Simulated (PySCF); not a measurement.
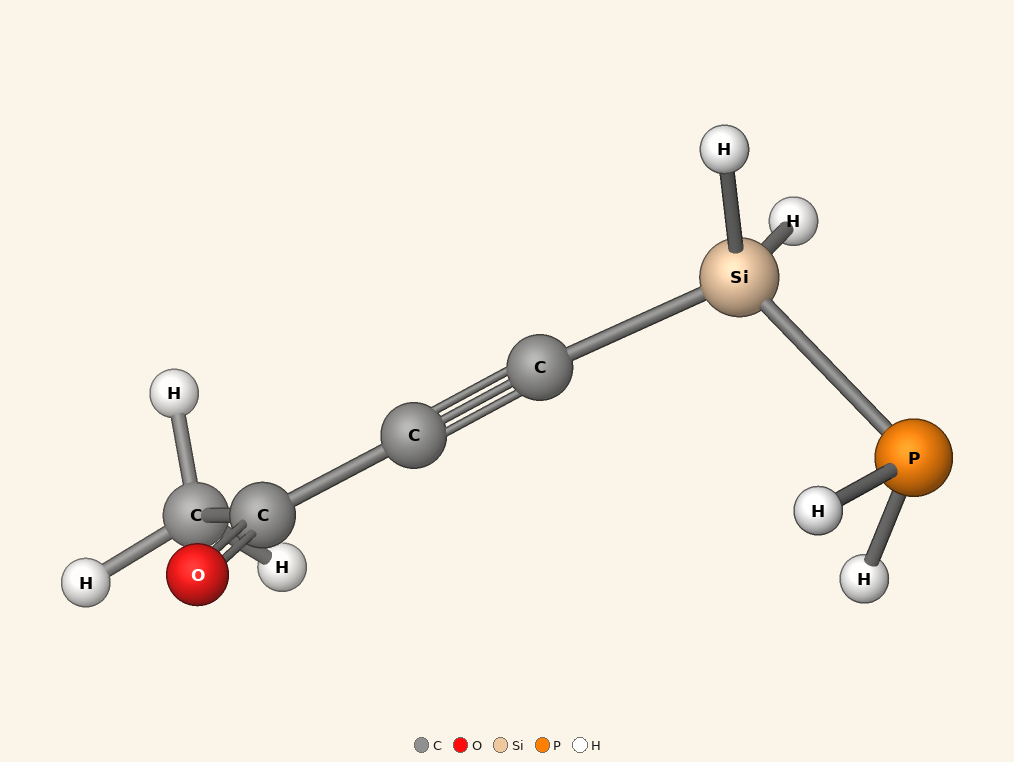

The computed structure is the end point of a GFN2-xTB optimisation. No frequency run is at hand to confirm it as a minimum. Method: CAM-B3LYP/def2-SVPD, gas phase (PySCF 2.14.0). Excitations: vertical, linear response.

Q: What is the HOMO energy (Kohn–Sham orbital)?

A: −8.90 eV.

Q: What is the lowest vertical singlet excitation?

A: 3.99 eV.

Q: Estimate the dipole moment.

A: 2.84 D.

Q: What is the brightest of the 8 lowest singlets?

A: 5.39 eV.

The geometry is semi-empirical. Around P, Si such bond lengths and angles can be off by a tenth of an ångström or more and by several degrees, and values that hang on the shape move with them.

Run time: the TDDFT CAM-B3LYP/def2-SVPD run behind this (14 atoms in its input) took 74 s of wall time on one thread of Arm Neoverse N1, with a peak memory of 0.94 GiB. The host was shared with other jobs, which can slow a run.
